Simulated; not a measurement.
# O2SSi (SMILES O=[Si]1OS1): what the fields show

The calculation's input:

```
crystal:
  periodic: [false, false, false]
  atoms:
    - {symbol: O, position_ang: [0.838873, -0.844032, 0.125498]}
    - {symbol: O, position_ang: [-2.029061, 0.056733, -0.077972]}
    - {symbol: S, position_ang: [1.330411, 0.965353, 0.022375]}
    - {symbol: Si, position_ang: [-0.513613, 0.070626, -0.004893]}
basis:
  gaussian:
    orbitals: def2-TZVPD
hamiltonian:
  xc: pbe0
output:
  forces: true
  orbitals: {seedname: orbitals}
```

Launched as:

```sh
dft run input.yaml --threads 1 --pin off --max-ram 2610MiB --events-out events.jsonl --progress --plain --runs-dir runs
```

Geometry: PBE0-D3(BJ)/def2-SVP.

Theory: isolated molecule in a Gaussian basis; Kohn-Sham density functional theory, functional PBE0.

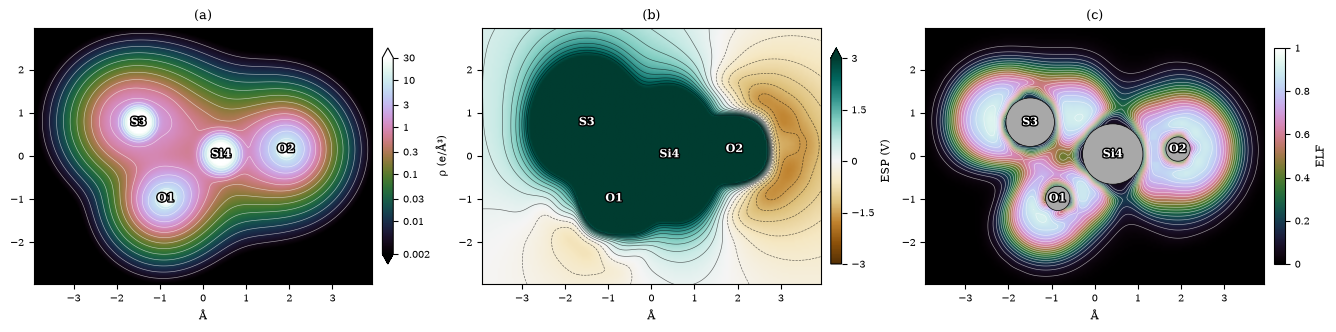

Figure 1. (a) total electron density; (b) molecular electrostatic potential; (c) ELF on the molecular plane. Grey discs cover the atomic cores in the ELF map.

Q: Describe what can be read from this map.

A: The plane passes through O, S and Si nuclei. Si–O (1.52 Å): ρ is about 1.5 e/Å³ halfway; the ELF peaks at about 0.80 between the atoms: a polar covalent bond. S–O (1.88 Å): ρ at the midpoint is about 0.94 e/Å³; the ELF peaks at about 0.75 between the atoms. Si–S (2.05 Å): ρ is about 0.85 e/Å³ halfway; the ELF peaks at about 0.80 between the atoms: localised, covalent bonding. Si–O (1.64 Å): ρ is about 1.2 e/Å³ halfway; the ELF peaks at about 0.85 between the atoms (a polar covalent bond). The ELF also peaks beside O1, O2 and S3, away from the bonds: lone-pair regions. In this plane, outside the dense part of the molecule, the potential is most negative (−1.8 V) near O2.

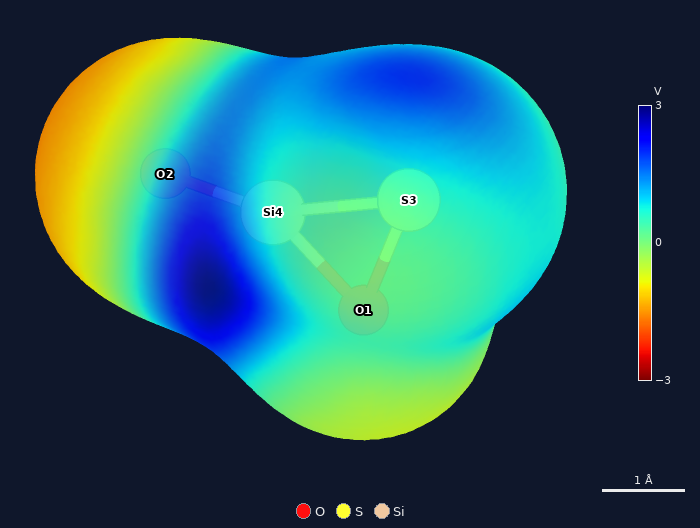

Figure 2. The molecular electrostatic potential painted on the density surface at 0.002 e/bohr³, seen at a tilt; red is negative and blue positive.

Q: Describe the electrostatic potential map.

A: The most negative region (about −1.6 V, or −37 kcal/mol for a unit charge) lies over O2, the most positive (about +2.9 V, or +67 kcal/mol for a unit charge) over Si4. O2 is a likely acceptor of a hydrogen bond.

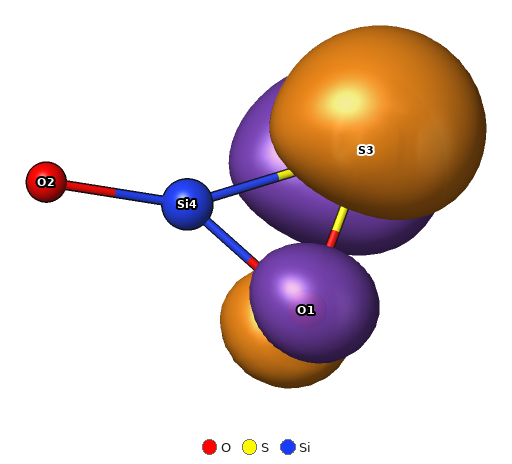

Figure 3. The HOMO at ±0.15 Å⁻³ᐟ² (orange and purple are the two phases), seen at a tilt.

Q: Describe this orbital and give its energy.

A: It lies mainly on S3 (about 70 %) and O1 (about 25 %); it changes sign across the molecular plane (π type); π-antibonding (a node) across O1–S3 and O1–Si4. Its energy is −8.20 eV.

The run behind this (4 atoms in its input) took 13 s on one thread of AMD EPYC (Zen 3). The host was shared, and the program was a development build.
